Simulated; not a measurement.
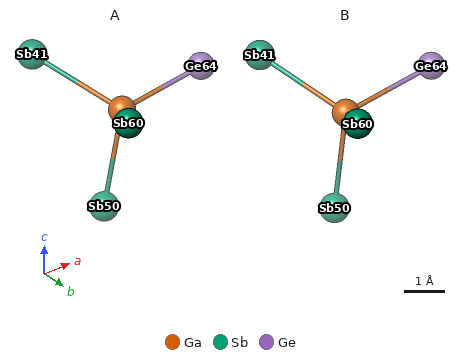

Two geometries of a defect cell of composition Ga32Sb31Ge (cell charge +1), drawn at one scale. One is the start of a relaxation, the other its converged end. Style: ball-and-stick. Shown: the atoms within 4.2 Å of the atom that moves most (axes of the cell of the calculation (origin shifted)), from a free direction.

Computed with DFT, PBEsol, PAW, plane waves. Settings: plane-wave cutoff 420 eV; k-point mesh 1 × 1 × 1; mesh shifted by (0.25, 0.25, 0.25); no spin polarisation; atoms relaxed in a fixed cell; force threshold 0.03 eV/Å; at most 80 steps.

Which of the two is the end point?

Structure A is the relaxed one. The largest move is that of a Ga atom, 0.20 Å along [1 1 1]. By element the largest moves are Ga 0.20 Å, Sb 0.09 Å, Ge 0.01 Å. The lattice vectors keep their values. Among the contacts that change: Ga–Ge 2.652 → 2.454 Å, Ga–Sb 2.644 → 2.688 Å, Ga–Sb 2.643 → 2.668 Å. Bond angles that change, for instance: Sb–Ga–Ge 109.5° → 113.7°, Sb–Ga–Sb 109.4° → 105.3°, Sb–Ga–Sb 109.3° → 105.9°. Over 4 geometry steps the energy falls by 0.655 eV per cell of the calculation. The largest force component goes from 0.84 to 0.017 eV/Å.

Limits of the set-up: the cell is charged, on a uniform background, and energies carry no finite-size correction.

Timing: the PBEsol relaxation behind this (64 atoms in its input) took 12 s of wall time on one NVIDIA GB300 GPU, with 8 threads of Arm Neoverse V2. Launch command: `dft run in.yaml --threads 8 --pin off --max-ram 118750MiB --runs-dir r --events-out ev --progress --plain --backend cuda --devices 0,`. The host was shared, and the program was a development build.
